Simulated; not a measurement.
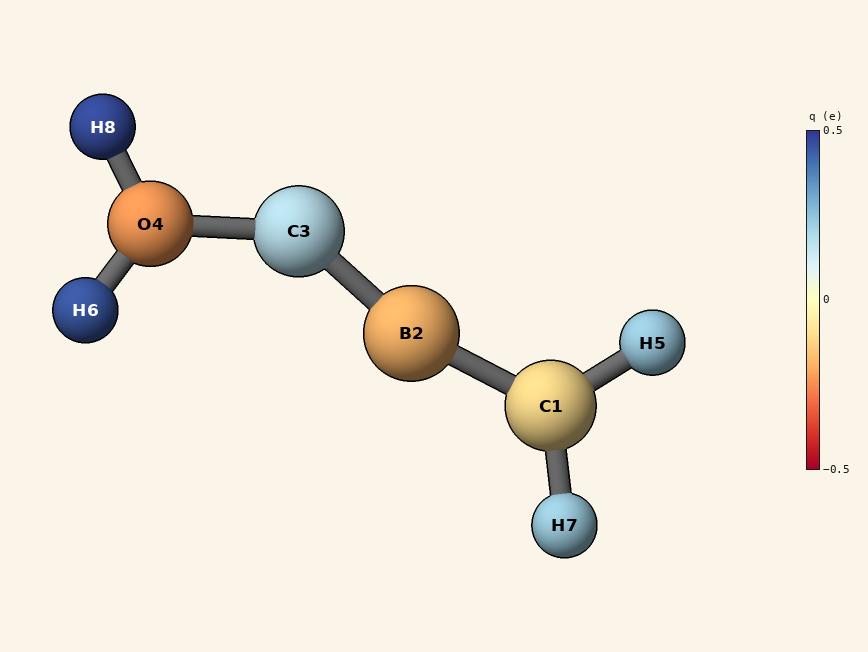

Atoms are coloured by their Mulliken charges. Charge +1, singlet. The computed structure is the end point of a PBE0-D4/def2-TZVP optimisation. No frequency run is at hand to confirm it as a minimum. Properties computed with RKS PBE0-D4/def2-TZVP.

Give the Mulliken charges atom by atom.

```
atom  value (e)
  C1      −0.10
  B2      −0.18
  C3       0.17
  O4      −0.22
  H5       0.22
  H6       0.44
  H7       0.22
  H8       0.46
```

Mulliken values depend strongly on the basis set and can even reverse the polarity of a bond.

Run time: the PBE0-D4/def2-TZVP run behind this (8 atoms in its input) needed 34 s (wall time) on 2 threads of Arm Neoverse V1. The host was shared with other jobs. The program was a development build.
